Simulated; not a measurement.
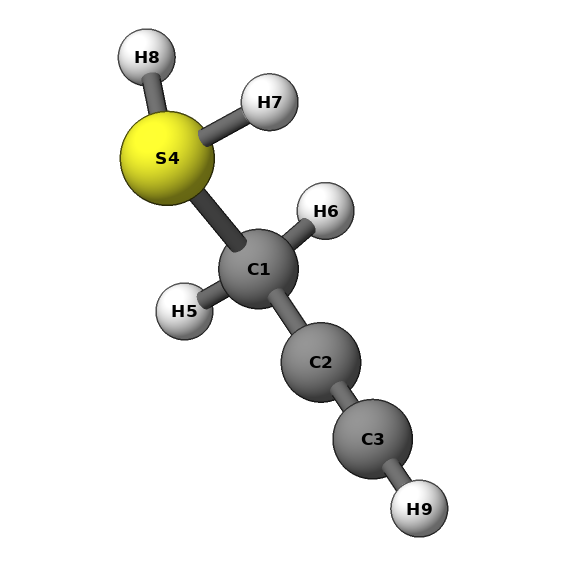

The questions are on Mulliken charges. Charge +1, singlet. The geometry was computed by an optimisation with PBE0-D4/def2-TZVP. No frequency run is at hand to confirm it as a minimum. Properties computed with RKS PBE0-D4/def2-TZVP.

Give the Mulliken charges atom by atom.

| atom | value (e) |
| --- | --- |
| C1 | −0.26 |
| C2 | −0.16 |
| C3 | 0.03 |
| S4 | 0.19 |
| H5 | 0.23 |
| H6 | 0.23 |
| H7 | 0.26 |
| H8 | 0.25 |
| H9 | 0.23 |

Mulliken values depend strongly on the basis set and can even reverse the polarity of a bond.

The PBE0-D4/def2-TZVP run behind this (9 atoms in its input) needed 34 s on 2 threads of Arm Neoverse V1. The host was shared, and the program was a development build.
